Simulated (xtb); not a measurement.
## Run report: C4H7B, frequency calculation (part 1 of 2)

The run: frequency calculation of C4H7B, SMILES BC#CCC. Method and program: GFN2-xTB (xtb 6.7.1).

The geometry was optimised with GFN2-xTB.

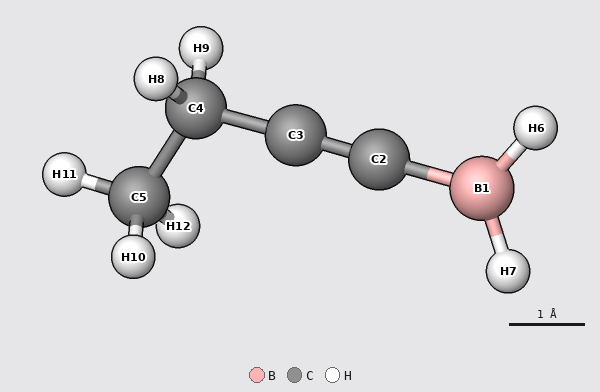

The structure as given in the input (ball-and-stick view, seen at a tilt; atoms are numbered from 1 in the order of the input).

### Input (geom.xyz)
```
12

B     -0.696317     2.902176     0.189668
C     -0.483538     1.429497     0.289434
C     -0.316969     0.233323     0.377906
C     -0.101900    -1.194670     0.461889
C      0.803535    -1.705722    -0.659859
H     -1.390729     3.441103     0.963511
H     -0.166973     3.506815    -0.662179
H      0.344050    -1.421447     1.435909
H     -1.074046    -1.696547     0.416909
H      1.774614    -1.217555    -0.615764
H      0.948838    -2.779905    -0.566737
H      0.359434    -1.497078    -1.630698
```

### File input.inp
```
$symmetry
   desy=0.05
$end
```

Run on 1 thread of Intel Xeon @ 2.70GHz, 189 GiB of memory available, shared host.

Command:
```bash
xtb geom.xyz --hess --gfn 2 -I input.inp | tee out.txt
```

### Output
```
* xtb version 6.7.1
   ID    Z sym.   atoms
    1    5 B      1
    2    6 C      2-5
    3    1 H      6-12

           -------------------------------------------------
          |                Calculation Setup                |
           -------------------------------------------------

          program call               : xtb geom.xyz --hess --gfn 2 -I input.inp
          coordinate file            : geom.xyz
          omp threads                :                     1

           -------------------------------------------------
          |                 G F N 2 - x T B                 |
           -------------------------------------------------

      * Hamiltonian:
        H0-scaling (s, p, d)           1.850000    2.230000    2.230000
        zeta-weighting                 0.500000
      * Dispersion:
        s8                             2.700000
        a1                             0.520000
        a2                             5.000000
        s9                             5.000000
      * Repulsion:
        kExp                           1.500000    1.000000
        rExp                           1.000000
      * Coulomb:
        alpha                          2.000000
        third order                    shell-resolved
        anisotropic                    true
        a3                             3.000000
        a5                             4.000000
        cn-shift                       1.200000
        cn-exp                         4.000000
        max-rad                        5.000000

          ...................................................
          :                      SETUP                      :
          :.................................................:
          :  # basis functions                  27          :
          :  # atomic orbitals                  27          :
          :  # shells                           17          :
          :  # electrons                        26          :
          :  max. iterations                   250          :
          :  Hamiltonian                  GFN2-xTB          :
          :  restarted?                      false          :
          :  GBSA solvation                  false          :
          :  PC potential                    false          :
          :  electronic temp.          300.0000000     K    :
          :  accuracy                    1.0000000          :
          :  -> integral cutoff          0.2500000E+02      :
          :  -> integral neglect         0.1000000E-07      :
          :  -> SCF convergence          0.1000000E-05 Eh   :
          :  -> wf. convergence          0.1000000E-03 e    :
          :  Broyden damping             0.4000000          :
          :  net charge                          0          :
          :  unpaired electrons                  0          :
          ...................................................

 iter      E             dE          RMSdq      gap      omega  full diag
   1    -13.4513764 -0.134514E+02  0.873E+00    4.28       0.0  T
   2    -13.5458292 -0.944528E-01  0.574E+00    2.56       1.0  T
   3    -13.5338619  0.119673E-01  0.200E+00    3.68       1.0  T
   4    -13.5516762 -0.178143E-01  0.118E+00    3.23       1.0  T
   5    -13.5638716 -0.121954E-01  0.620E-01    3.41       1.0  T
   6    -13.5664496 -0.257796E-02  0.186E-01    3.41       1.0  T
   7    -13.5666571 -0.207527E-03  0.825E-02    3.37       1.0  T
   8    -13.5666886 -0.314897E-04  0.182E-02    3.38       1.6  T
   9    -13.5666888 -0.258246E-06  0.744E-03    3.38       3.9  T
  10    -13.5666891 -0.251549E-06  0.240E-03    3.38      12.0  T
  11    -13.5666891 -0.294185E-07  0.368E-04    3.38      78.5  T
  12    -13.5666891  0.207097E-09  0.202E-04    3.38     142.9  T

   *** convergence criteria satisfied after 12 iterations ***

         #    Occupation            Energy/Eh            Energy/eV
      -------------------------------------------------------------
         1        2.0000           -0.6250102             -17.0074
       ...           ...                  ...                  ...
         7        2.0000           -0.4815086             -13.1025
         8        2.0000           -0.4582309             -12.4691
         9        2.0000           -0.4535252             -12.3410
        10        2.0000           -0.4353460             -11.8464
        11        2.0000           -0.4263451             -11.6014
        12        2.0000           -0.4062167             -11.0537
        13        2.0000           -0.3867157             -10.5231 (HOMO)
        14                         -0.2625308              -7.1438 (LUMO)
        15                         -0.1504178              -4.0931
        16                         -0.0959124              -2.6099
        17                          0.0981695               2.6713
        18                          0.1325320               3.6064
       ...                                ...                  ...
        27                          1.3503975              36.7462
      -------------------------------------------------------------
                  HL-Gap            0.1241849 Eh            3.3792 eV
             Fermi-level           -0.3246233 Eh           -8.8334 eV

 SCC (total)                   0 d,  0 h,  0 min,  0.008 sec
 SCC setup                      ...        0 min,  0.000 sec (  1.528%)
 Dispersion                     ...        0 min,  0.000 sec (  1.896%)
 classical contributions        ...        0 min,  0.000 sec (  0.359%)
 integral evaluation            ...        0 min,  0.001 sec ( 15.548%)
 iterations                     ...        0 min,  0.004 sec ( 47.821%)
 molecular gradient             ...        0 min,  0.002 sec ( 30.062%)
 printout                       ...        0 min,  0.000 sec (  2.564%)

         :::::::::::::::::::::::::::::::::::::::::::::::::::::
         ::                     SUMMARY                     ::
         :::::::::::::::::::::::::::::::::::::::::::::::::::::
         :: total energy             -13.296599729184 Eh    ::
         :: gradient norm              0.000038002637 Eh/a0 ::
         :: HOMO-LUMO gap              3.379243727573 eV    ::
         ::.................................................::
         :: SCC energy               -13.566690275146 Eh    ::
         :: -> isotropic ES            0.021007723125 Eh    ::
         :: -> anisotropic ES          0.004808426282 Eh    ::
         :: -> anisotropic XC          0.009404097855 Eh    ::
         :: -> dispersion             -0.005441209444 Eh    ::
         :: repulsion energy           0.270090545963 Eh    ::
         :: add. restraining           0.000000000000 Eh    ::
         :: total charge              -0.000000000000 e     ::
         :::::::::::::::::::::::::::::::::::::::::::::::::::::

           -------------------------------------------------
          |                Numerical Hessian                |
           -------------------------------------------------
step length          :   0.00500
SCC accuracy         :   0.30000
Hessian scale factor :   1.00000
frozen atoms in %    :   0.00000    0
RMS gradient         :   0.00004
estimated CPU  time      0.01 min

writing file <hessian>.

 projected vibrational frequencies (cm⁻¹)
eigval :       -0.00    -0.00    -0.00     0.00     0.00     0.00
eigval :       73.94   126.55   153.21   221.54   247.94   368.27
eigval :      461.68   745.02   792.48   803.82   826.29  1000.71
eigval :     1059.55  1080.08  1127.14  1224.10  1240.88  1323.39
eigval :     1409.83  1438.73  1495.94  1502.48  2292.12  2620.04
eigval :     2650.40  2932.05  2948.40  3032.51  3037.92  3042.79
           -------------------------------------------------
          |                Property Printout                |
           -------------------------------------------------

    * Orbital Energies and Occupations

         #    Occupation            Energy/Eh            Energy/eV
      -------------------------------------------------------------
         1        2.0000           -0.6250102             -17.0074
         2        2.0000           -0.6010286             -16.3548
         3        2.0000           -0.5769732             -15.7002
         4        2.0000           -0.5240298             -14.2596
         5        2.0000           -0.5124098             -13.9434
         6        2.0000           -0.4961711             -13.5015
         7        2.0000           -0.4815093             -13.1025
         8        2.0000           -0.4582315             -12.4691
         9        2.0000           -0.4535252             -12.3410
        10        2.0000           -0.4353484             -11.8464
        11        2.0000           -0.4263473             -11.6015
        12        2.0000           -0.4062175             -11.0537
        13        2.0000           -0.3867167             -10.5231 (HOMO)
        14                         -0.2625352              -7.1439 (LUMO)
        15                         -0.1504182              -4.0931
        16                         -0.0959142              -2.6100
        17                          0.0981686               2.6713
        18                          0.1325320               3.6064
        19                          0.1629277               4.4335
        20                          0.1679385               4.5698
        21                          0.1889593               5.1418
        22                          0.2472654               6.7284
        23                          0.2794012               7.6029
        24                          0.3610831               9.8256
       ...                                ...                  ...
        27                          1.3503967              36.7462
      -------------------------------------------------------------
                  HL-Gap            0.1241815 Eh            3.3792 eV
             Fermi-level           -0.3246260 Eh           -8.8335 eV

     #   Z          covCN         q      C6AA      α(0)
     1   5 B        2.783     0.233    17.833     7.060
     2   6 C        1.886    -0.120    34.473     9.483
     3   6 C        1.967    -0.024    31.700     9.092
     4   6 C        3.802    -0.035    21.200     6.555
     5   6 C        3.755    -0.097    22.413     6.750
     6   1 H        0.939    -0.087     5.130     3.541
     7   1 H        0.939    -0.087     5.112     3.535
     8   1 H        0.924     0.053     2.281     2.362
     9   1 H        0.924     0.053     2.285     2.364
    10   1 H        0.925     0.039     2.464     2.455
    11   1 H        0.925     0.034     2.531     2.488
    12   1 H        0.925     0.039     2.466     2.456

 Mol. C6AA /au·bohr⁶  :       1390.216265
 Mol. C8AA /au·bohr⁸  :      32804.837551
 Mol. α(0) /au        :         58.141432

Wiberg/Mayer (AO) data.
largest (>0.10) Wiberg bond orders for each atom
```
